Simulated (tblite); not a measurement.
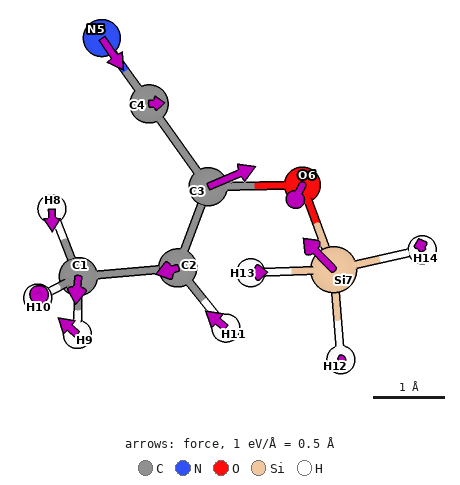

Starting geometry of C4H7NOSi with the computed forces as purple arrows. The picture is a ball-and-stick view, seen at a tilt.

These are results of GFN2-xTB geometry optimisation, gas phase (tblite 0.8.0), not measurements. 

Q: Is this structure relaxed? If not, where do the atoms go?

A: It isn't relaxed: the largest force vector, on O6, is 1.87 eV/Å. The final displacements have little in common with the starting forces (cosine between the two patterns 0.28). Over 117 geometry steps the energy falls by 71.0 kJ/mol. The largest move after the best rigid fit is that of H13, 0.97 Å. By element the largest moves are H 0.97 Å, N 0.76 Å, O 0.63 Å, C 0.44 Å, Si 0.17 Å. Some distances before and after: O6–Si7 1.759 → 1.629 Å, C3–O6 1.397 → 1.350 Å, Si7–H13 1.497 → 1.464 Å, C1–H10 1.120 → 1.090 Å. Bond angles that change, for instance: C3–O6–Si7 115.0° → 133.1°, O6–Si7–H14 113.6° → 98.6°, C2–C3–O6 115.6° → 125.5°. Among other motions, groups turn about C3–O6 by about 55°, C1–C2 by about 35°.

Time and hardware: a run of the GFN2-xTB geometry optimisation behind this (14 atoms in its input) needed 1 s (wall time) on one thread of Intel Xeon at 2.7 GHz, with a peak memory of 0.18 GiB. The host was shared with other jobs, which can slow a run.
